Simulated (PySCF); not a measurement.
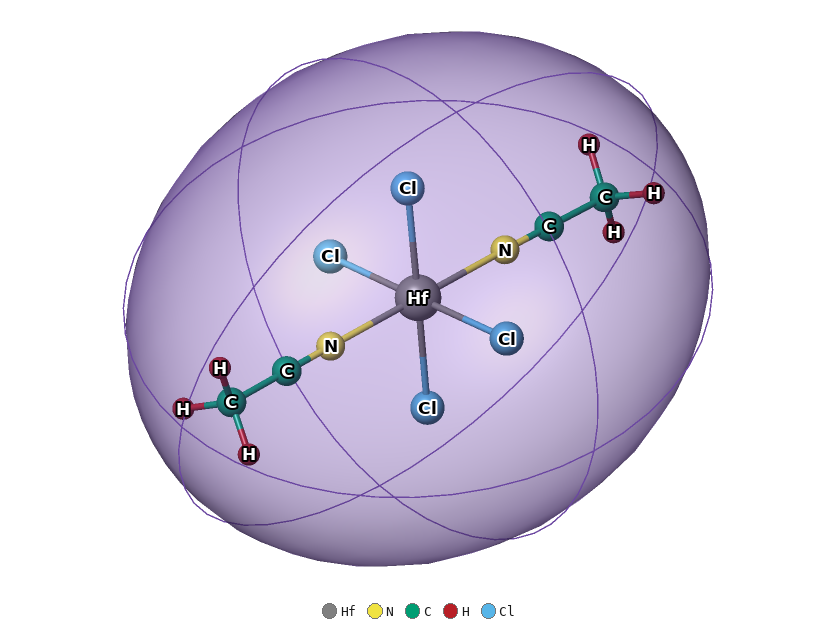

The ellipsoid shows the static dipole polarisability: its half-axes are proportional to the principal values. The species is neutral and a spin singlet. The computed structure is the end point of a PBE0-D3(BJ)/def2-SVP optimisation. No frequency run is at hand to confirm it as a minimum. Method: CAM-B3LYP/def2-SVPD, core potentials on Hf (PySCF 2.14.0).

### How large and how anisotropic is the polarisability?

Principal values 152.0, 152.0, 189.0 bohr³; mean 164.3 bohr³ (24.35 Å³); anisotropy 36.9 bohr³, so the longest axis is 1.24 times the shortest.

Timing: the TDDFT CAM-B3LYP/def2-SVPD run behind this (17 atoms in its input) took 7.9 min on one thread of Intel Xeon at 2.5 GHz, with a peak memory of 1.9 GiB. The host was shared with other jobs.
